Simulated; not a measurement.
Geometry relaxation of IrBrO$_{3}$ (part 2 of 3)

Continued. System: IrBrO$_{3}$ (Cmcm, 10 atoms in the cell). Method: DFT with r2SCAN, PAW plane waves, no spin polarisation; cutoff 500 eV, 6×6×3 k-mesh, Fermi–Dirac smearing. The structure is a generated one, with these elements put on the sites of a known structure type; it need not be a known phase.

Geometry of the input (Å; fractional positions):
```
3.1964  0.0000  0.0000
1.5982  -5.0358  0.0000
0.0000  0.0000  -7.4388
Br 0.2503  0.4993  0.7500
Br 0.7497  0.5007  0.2500
Ir 0.0000  0.0000  0.0000
Ir 0.0000  0.0000  0.5000
O  0.9255  0.1490  0.7500
O  0.0745  0.8510  0.2500
O  0.6267  0.7467  0.9498
O  0.3733  0.2533  0.4497
O  0.3733  0.2533  0.0503
O  0.6267  0.7467  0.5503
```

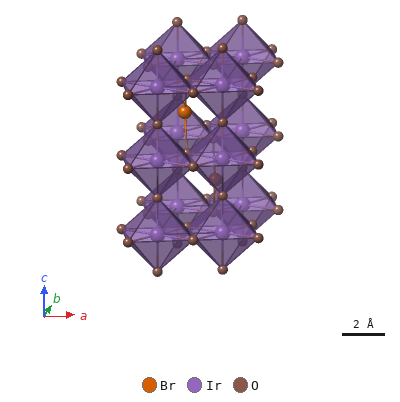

Fig. 1: The geometry at step 7 of the log (polyhedral view of the cell of the calculation, seen slightly off an axis; polyhedra are completed across the faces of the cell).

**Log, continued**
```
SCF iter   1: F=-32880.397107 eV  HF=-32880.362150 eV  |F-HF|=3.50e-2  |Δ(HF+E_count)|=         —  Δρ=2.34e-2  dr2=4.52e-1  dr2_τ=3.90e0  ethr=5.41e-4  ⟨swp⟩=2.0  Hψ=6464  notcnv=0  defer=11
preconditioner: auto → LDOS  [metal: Δε(μ)=0.041 eV  Ē_g=12.119 eV  σ=0.100 eV  W_gap=0.10  n_scr=30 (ndim 8)  ℏωp=28.0 eV  f_vac=0.016  D(μ)=1.49/eV (n_scr^D=4)  β→1.0]
SCF iter   2: F=-32880.003412 eV  HF=-32880.818436 eV  |F-HF|=8.15e-1  |Δ(HF+E_count)|=   4.56e-1  Δρ=2.08e-2  dr2=8.96e-1  dr2_τ=1.07e-1  ethr=5.38e-4  ⟨swp⟩=3.0  Hψ=2657  notcnv=0  defer=11
SCF iter   3: F=-32880.688942 eV  HF=-32880.698313 eV  |F-HF|=9.37e-3  |Δ(HF+E_count)|=   1.20e-1  Δρ=3.67e-3  dr2=1.30e-2  dr2_τ=4.17e-3  ethr=5.38e-4  ⟨swp⟩=2.3  Hψ=2209  notcnv=0  defer=15
SCF iter   4: F=-32880.696953 eV  HF=-32880.697451 eV  |F-HF|=4.98e-4  |Δ(HF+E_count)|=   8.62e-4  Δρ=9.67e-4  dr2=8.43e-4  dr2_τ=1.87e-4  ethr=1.55e-5  ⟨swp⟩=2.0  Hψ=1950  notcnv=0  defer=15
SCF iter   5: F=-32880.697395 eV  HF=-32880.697426 eV  |F-HF|=3.05e-5  |Δ(HF+E_count)|=   2.55e-5  Δρ=1.73e-4  dr2=4.51e-5  dr2_τ=4.69e-6  ethr=1.19e-7  ⟨swp⟩=15.8  Hψ=14131  notcnv=0
SCF iter   6: F=-32880.697424 eV  HF=-32880.697424 eV  |F-HF|=2.62e-7  |Δ(HF+E_count)|=   1.66e-6  Δρ=4.30e-5  dr2=1.16e-6  dr2_τ=2.82e-7  ethr=5.36e-8  ⟨swp⟩=14.0  Hψ=12330  notcnv=0
SCF 5 converged in 6 iterations: F = -32880.697424 eV  dr2 = 1.16e-6
  Residual-converged pass: ⟨swp⟩=1.0  Hψ=1456  notcnv=0  max |occ|·‖R‖ = 7.1e-9 eV (tolerance 1.0e-8 eV)  dr2=1.16e-6  dr2_τ=2.82e-7  dr2_onsite=6.27e-8  max |Δocc| = 1.5e-10
relax step   5: F+E_penalty+E_count = -32880.69742392 eV  Δ(F+E_penalty+E_count) = -2.177e-1 eV  max|allowed force component| = 6.916e-1 eV/Å  Δτ_max = 0.1921 Å  (6 SCF iters, dr2 threshold 1.00e-4 eV, accepted)
SCF iter   1: F=-32880.682923 eV  HF=-32880.708704 eV  |F-HF|=2.58e-2  |Δ(HF+E_count)|=         —  Δρ=9.78e-3  dr2=1.29e-1  dr2_τ=5.00e-1  ethr=6.59e-4  ⟨swp⟩=4.6  Hψ=3735  notcnv=0  defer=18
preconditioner: auto → LDOS  [metal: Δε(μ)=0.151 eV  Ē_g=12.052 eV  σ=0.100 eV  W_gap=0.34  n_scr=30 (ndim 8)  ℏωp=28.0 eV  f_vac=0.013  D(μ)=2.27/eV (n_scr^D=10)  β→1.0]
SCF iter   2: F=-32880.710301 eV  HF=-32880.782570 eV  |F-HF|=7.23e-2  |Δ(HF+E_count)|=   7.39e-2  Δρ=6.64e-3  dr2=8.10e-2  dr2_τ=1.65e-2  ethr=1.53e-4  ⟨swp⟩=2.2  Hψ=2685  notcnv=0  defer=20
SCF iter   3: F=-32880.769113 eV  HF=-32880.772773 eV  |F-HF|=3.66e-3  |Δ(HF+E_count)|=   9.80e-3  Δρ=1.73e-3  dr2=4.29e-3  dr2_τ=7.64e-4  ethr=9.64e-5  ⟨swp⟩=2.2  Hψ=1965  notcnv=0  defer=20
SCF iter   4: F=-32880.772257 eV  HF=-32880.772292 eV  |F-HF|=3.49e-5  |Δ(HF+E_count)|=   4.81e-4  Δρ=2.41e-4  dr2=6.42e-5  dr2_τ=1.31e-5  ethr=5.11e-6  ⟨swp⟩=2.0  Hψ=1517  notcnv=0  defer=20
SCF iter   5: F=-32880.772288 eV  HF=-32880.772288 eV  |F-HF|=6.92e-7  |Δ(HF+E_count)|=   3.78e-6  Δρ=5.68e-5  dr2=2.44e-6  dr2_τ=4.82e-7  ethr=7.64e-8  ⟨swp⟩=17.5  Hψ=14176  notcnv=0
SCF 6 converged in 5 iterations: F = -32880.772288 eV  dr2 = 2.44e-6
relax step   6: F+E_penalty+E_count = -32880.77228752 eV  Δ(F+E_penalty+E_count) = -7.486e-2 eV  max|allowed force component| = 2.314e-1 eV/Å  Δτ_max = 0.0706 Å  (5 SCF iters, dr2 threshold 1.00e-4 eV, accepted)
SCF iter   1: F=-32880.742346 eV  HF=-32880.767247 eV  |F-HF|=2.49e-2  |Δ(HF+E_count)|=         —  Δρ=7.10e-3  dr2=5.74e-2  dr2_τ=1.78e-1  ethr=5.24e-4  ⟨swp⟩=3.4  Hψ=2787  notcnv=0  defer=18
preconditioner: auto → LDOS  [metal: Δε(μ)=0.138 eV  Ē_g=12.034 eV  σ=0.100 eV  W_gap=0.31  n_scr=30 (ndim 8)  ℏωp=28.0 eV  f_vac=0.012  D(μ)=2.23/eV (n_scr^D=10)  β→1.0]
SCF iter   2: F=-32880.762765 eV  HF=-32880.784654 eV  |F-HF|=2.19e-2  |Δ(HF+E_count)|=   1.74e-2  Δρ=3.05e-3  dr2=2.44e-2  dr2_τ=4.17e-3  ethr=6.83e-5  ⟨swp⟩=2.0  Hψ=2540  notcnv=0  defer=19
SCF iter   3: F=-32880.778759 eV  HF=-32880.781650 eV  |F-HF|=2.89e-3  |Δ(HF+E_count)|=   3.00e-3  Δρ=1.14e-3  dr2=3.23e-3  dr2_τ=4.42e-4  ethr=2.90e-5  ⟨swp⟩=2.2  Hψ=1973  notcnv=0  defer=19
SCF iter   4: F=-32880.781176 eV  HF=-32880.781263 eV  |F-HF|=8.71e-5  |Δ(HF+E_count)|=   3.87e-4  Δρ=2.53e-4  dr2=1.05e-4  dr2_τ=1.01e-5  ethr=3.84e-6  ⟨swp⟩=1.6  Hψ=1383  notcnv=0  defer=19
SCF iter   5: F=-32880.781244 eV  HF=-32880.781245 eV  |F-HF|=1.27e-6  |Δ(HF+E_count)|=   1.78e-5  Δρ=6.52e-5  dr2=2.95e-6  dr2_τ=6.19e-7  ethr=7.14e-9  ⟨swp⟩=15.5  Hψ=12974  notcnv=0
SCF 7 converged in 5 iterations: F = -32880.781244 eV  dr2 = 2.95e-6
relax step   7: F+E_penalty+E_count = -32880.78124354 eV  Δ(F+E_penalty+E_count) = -8.956e-3 eV  max|allowed force component| = 1.801e-1 eV/Å  Δτ_max = 0.0350 Å  (5 SCF iters, dr2 threshold 6.00e-6 eV, accepted)
SCF iter   1: F=-32880.777964 eV  HF=-32880.781694 eV  |F-HF|=3.73e-3  |Δ(HF+E_count)|=         —  Δρ=3.42e-3  dr2=1.30e-2  dr2_τ=3.66e-2  ethr=1.05e-4  ⟨swp⟩=2.3  Hψ=2679  notcnv=0  defer=20
preconditioner: auto → LDOS  [metal: Δε(μ)=0.156 eV  Ē_g=12.063 eV  σ=0.100 eV  W_gap=0.33  n_scr=30 (ndim 8)  ℏωp=28.0 eV  f_vac=0.013  D(μ)=2.05/eV (n_scr^D=10)  β→1.0]
SCF iter   2: F=-32880.782238 eV  HF=-32880.787836 eV  |F-HF|=5.60e-3  |Δ(HF+E_count)|=   6.14e-3  Δρ=1.64e-3  dr2=6.24e-3  dr2_τ=1.08e-3  ethr=1.54e-5  ⟨swp⟩=2.0  Hψ=2295  notcnv=0  defer=20
SCF iter   3: F=-32880.786613 eV  HF=-32880.787018 eV  |F-HF|=4.05e-4  |Δ(HF+E_count)|=   8.18e-4  Δρ=4.61e-4  dr2=4.60e-4  dr2_τ=7.54e-5  ethr=7.43e-6  ⟨swp⟩=2.6  Hψ=2011  notcnv=0  defer=20
SCF iter   4: F=-32880.786959 eV  HF=-32880.786968 eV  |F-HF|=9.10e-6  |Δ(HF+E_count)|=   5.03e-5  Δρ=1.17e-4  dr2=1.23e-5  dr2_τ=2.93e-6  ethr=5.47e-7  ⟨swp⟩=2.5  Hψ=1930  notcnv=0  defer=20
SCF iter   5: F=-32880.786966 eV  HF=-32880.786966 eV  |F-HF|=8.60e-8  |Δ(HF+E_count)|=   2.25e-6  Δρ=2.69e-5  dr2=4.04e-7  dr2_τ=1.25e-7  ethr=4.33e-9  ⟨swp⟩=16.0  Hψ=12059  notcnv=0
SCF 8 converged in 5 iterations: F = -32880.786966 eV  dr2 = 4.04e-7
  Residual-converged pass: ⟨swp⟩=1.0  Hψ=1456  notcnv=0  max |occ|·‖R‖ = 7.0e-9 eV (tolerance 1.0e-8 eV)  dr2=4.04e-7  dr2_τ=1.25e-7  dr2_onsite=3.08e-8  max |Δocc| = 1.8e-10
relax step   8: F+E_penalty+E_count = -32880.78696582 eV  Δ(F+E_penalty+E_count) = -5.722e-3 eV  max|allowed force component| = 7.760e-3 eV/Å  Δτ_max = 0.0151 Å  (5 SCF iters, dr2 threshold 3.63e-6 eV, accepted)
iter 1 solved again at ethr=4.81e-10 eV; its pass at ethr=3.10e-3 eV (dr2=4.04e-7 eV) is discarded
SCF iter   1: F=-32880.786966 eV  HF=-32880.786966 eV  |F-HF|=8.60e-8  |Δ(HF+E_count)|=         —  Δρ=2.69e-5  dr2=4.04e-7  dr2_τ=1.25e-7  ethr=4.81e-10  ⟨swp⟩=1.0  Hψ=3432  notcnv=0
preconditioner: auto → LDOS  [metal: Δε(μ)=0.170 eV  Ē_g=12.062 eV  σ=0.100 eV  W_gap=0.37  n_scr=30 (ndim 8)  ℏωp=28.0 eV  f_vac=0.013  D(μ)=2.10/eV (n_scr^D=10)  β→1.0]
SCF iter   2: F=-32880.786966 eV  HF=-32880.786966 eV  |F-HF|=8.85e-8  |Δ(HF+E_count)|=   1.14e-7  Δρ=9.18e-6  dr2=1.13e-7  dr2_τ=1.10e-8  ethr=4.81e-10  ⟨swp⟩=2.0  Hψ=2035  notcnv=0
SCF iter   3: F=-32880.786966 eV  HF=-32880.786966 eV  |F-HF|=2.98e-8  |Δ(HF+E_count)|=   2.06e-8  Δρ=4.84e-6  dr2=3.70e-8  dr2_τ=3.18e-9  ethr=1.19e-10  ⟨swp⟩=9.0  Hψ=9118  notcnv=0
SCF 9 converged in 3 iterations: F = -32880.786966 eV  dr2 = 3.70e-8
relax step   9: F+E_penalty+E_count = -32880.78696597 eV  Δ(F+E_penalty+E_count) = -1.500e-7 eV  max|allowed force component| = 7.799e-3 eV/Å  Δτ_max = 0.0000 Å  (3 SCF iters, accepted)
iter 1 solved again at ethr=4.40e-11 eV; its pass at ethr=3.10e-3 eV (dr2=3.70e-8 eV) is discarded
SCF iter   1: F=-32880.786966 eV  HF=-32880.786966 eV  |F-HF|=2.98e-8  |Δ(HF+E_count)|=         —  Δρ=4.84e-6  dr2=3.70e-8  dr2_τ=3.18e-9  ethr=4.40e-11  ⟨swp⟩=1.0  Hψ=4305  notcnv=0
SCF iter   2: F=-32880.786966 eV  HF=-32880.786966 eV  |F-HF|=3.96e-8  |Δ(HF+E_count)|=   3.29e-9  Δρ=4.66e-6  dr2=4.59e-8  dr2_τ=3.03e-9  ethr=4.40e-11  ⟨swp⟩=9.0  Hψ=9090  notcnv=0
SCF 10 converged in 2 iterations: F = -32880.786966 eV  dr2 = 4.59e-8
```

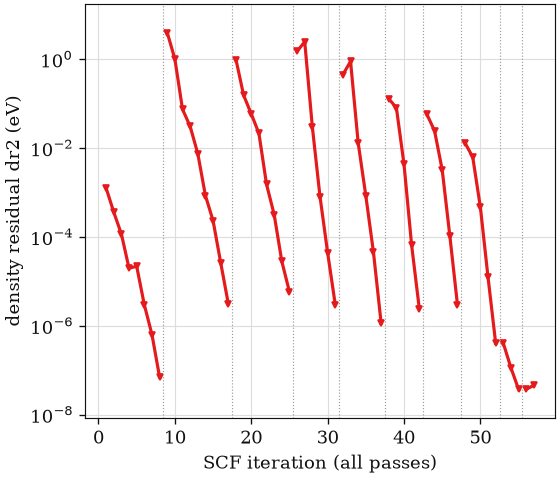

Fig. 2: Convergence of the self-consistent field: density residual dr2 against the SCF iteration. Dotted lines part the SCF passes that the log prints in full.

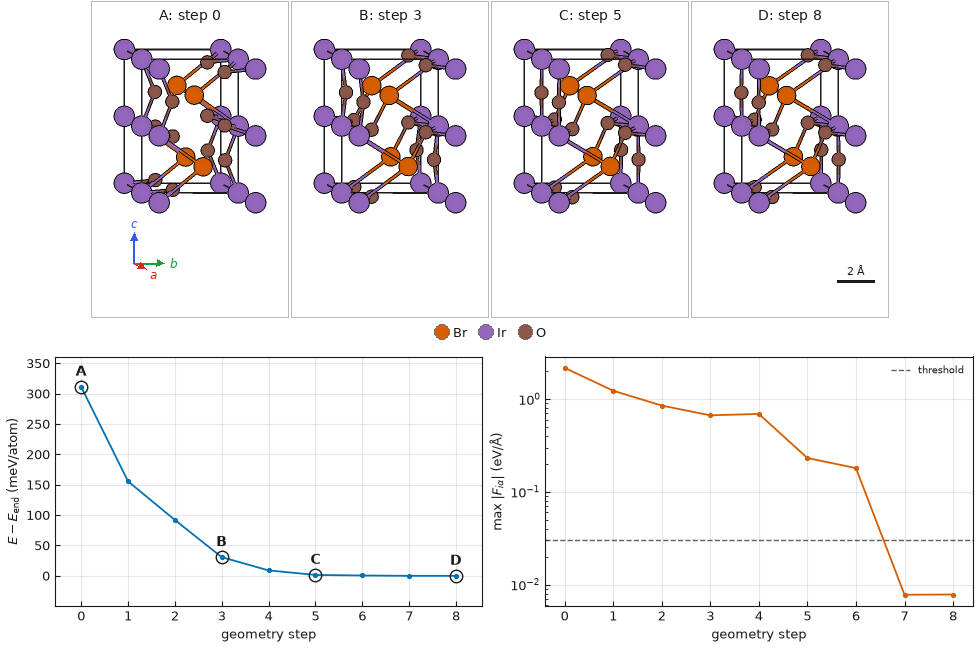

Fig. 3: Frames of the relaxation (ball-and-stick view of the cell of the calculation, repeated 2 × 1 × 1, seen slightly off an axis) above the curves, on which the letters mark them (the first geometry is step 0 here and step 1 in the log).

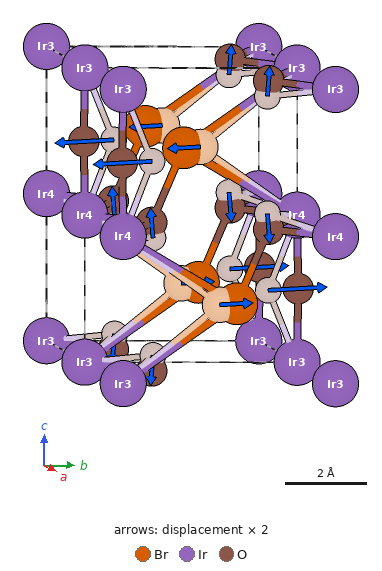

Fig. 4: Start (faint) and end (solid) with the displacements as blue arrows, magnified 2 times (ball-and-stick view of the cell of the calculation, repeated 2 × 1 × 1, seen slightly off an axis). The energy falls by 311 meV per atom in 8 geometry steps. The largest force component goes from 2.2 to 0.0078 eV/Å. The largest moves, 0.78 Å, are those of O5 and O6. By element the largest moves are O 0.78 Å, Br 0.44 Å. Ir stays in place. The cell stays as it was. Among the contacts that change: Br1–O8 2.554 → 2.020 Å, Br1–Ir3 3.133 → 3.498 Å, Ir3–O5 2.005 → 1.860 Å, Ir3–O7 2.079 → 2.024 Å. Among the angles that change: Ir3–O5–Ir4 136.1° → 178.4°, Ir3–Br2–Ir4 72.8° → 64.2°, Ir4–O8–Ir4 100.5° → 104.3°. The space group stays Cmcm (No. 63). (Atoms are counted from 1 in the order of the input.)

```
SCF converged after 2 iterations
Free energy (F): -32880.786966 eV
Harris-Foulkes:  -32880.786966 eV  (|F-HF|=3.96e-8)
Internal energy: -32880.713960 eV  (E = F + TS)
E sigma→0 (E₀):  -32880.750463 eV
Entropy (-TS):   -0.073006 eV (-7.301 meV/atom)
Fermi energy:    11.410240 eV
--- Per-component energies (eV) ---
  E_band       = -631.764056
  E_kinetic    = 2564.639189
  E_local      = -6905.520788  (includes V_loc(G=0)·N_el)
  E_nonlocal   = 575.703629
  E_hartree    = 2638.211622
  E_xc         = -1443.783733
  E_vxc        = -1516.022794  (∫ρ·V_xc dr)
  E_paw        = -23997.564059  (= ΣΔE_a)
  E_vpaw       = -718.343099  (= ΣTr[D̂ρ^β])
  E_aug_tail   = 0.005854  (compensation charges beyond the density's cutoff)
  E_vtau       = 91.364159  (kinetic-family band-sum trace: ∫τ·v_τ [+ j·A + Jᵃ·Aᵃ] dr)
  E_ewald      = -6311.263853
  E_core_change = -1.141820  (= ΣΔE_core)
  E_smearing   = -0.073006  (= −TS)
  E_closure    = 0.000000  (closes the sum)
  Σ components = -32880.786966   (vs F -32880.786966, Δ=0.00e0)
--- Forces (eV/Å), atoms counted from 1 ---
  atom   1  Br     0.00000000    -0.00414450     0.00000000
  atom   2  Br    -0.00000000     0.00414450     0.00000000
  atom   3  Ir    -0.00000000     0.00000000     0.00000000
  atom   4  Ir    -0.00000000     0.00000000    -0.00000000
  atom   5  O      0.00000000    -0.00222575     0.00000000
  atom   6  O     -0.00000000     0.00222575     0.00000000
  atom   7  O     -0.00000000     0.00784906     0.00698539
  atom   8  O      0.00000000    -0.00784906     0.00698539
  atom   9  O      0.00000000    -0.00784906    -0.00698539
  atom  10  O     -0.00000000     0.00784906    -0.00698539
  max |Σ_I F_I| component: 6.94e-18 eV/Å
--- Stress (GPa, compression-positive) ---
        3.374998      -0.000000      -0.000000
       -0.000000      10.429791       0.000000
       -0.000000       0.000000      19.624614
  P = ⅓ Tr σ = 11.1431 GPa (111.431 kbar)
--- Band table (eV; the first three rows and the last of 26) ---
  k-point 0: bands = ["-84.6124", "-84.6124", "-41.1085", "-41.0843", "-40.8648", "-40.8632", "-40.5630", "-40.5612", "-11.3008", "-10.4696", "-9.8549", "-9.7053", "-9.0678", "-8.8361", "-4.7340", "-4.7251", "0.9842", "1.9108", "2.6276", "3.0711", "3.2263", "3.6015", "3.6278", "5.0508", "5.0761", "5.4929", "6.1644", "6.4259", "6.8120", "7.0281", "7.5002", "8.0517", "8.0931", "8.1421", "8.1886", "8.7808", "9.1852", "9.7723", "10.2707", "10.3198", "10.4134", "10.9867", "11.8491", "11.9905", "12.9380", "12.9419", "13.1403", "14.5558", "14.9333", "16.7533", "18.1946", "19.3079"]
  k-point 1: bands = ["-84.6124", "-84.6124", "-41.1024", "-41.0903", "-40.8644", "-40.8636", "-40.5625", "-40.5616", "-11.1250", "-10.7314", "-9.6687", "-9.5182", "-9.1667", "-9.1101", "-4.7427", "-4.7327", "1.7600", "2.3665", "2.5523", "2.9714", "3.1089", "3.1864", "3.9039", "4.2498", "5.3255", "5.4265", "5.9373", "5.9853", "6.8088", "7.0204", "7.4080", "7.5934", "8.0052", "8.0672", "8.8441", "9.3167", "9.4949", "9.7365", "9.7503", "10.2933", "10.4044", "11.3369", "11.6786", "12.0272", "12.5044", "12.6130", "14.4887", "14.6488", "14.8375", "16.1548", "19.0815", "19.4624"]
```

Run time: the run behind this (10 atoms in its input) took 92 s (wall time) on 2 threads (processor not recorded). Command: `dft run input.yaml --threads 2 --pin off --max-ram 3584MiB --backend cpu --events-out ev --progress --plain --runs-dir out`. The program was a development build.
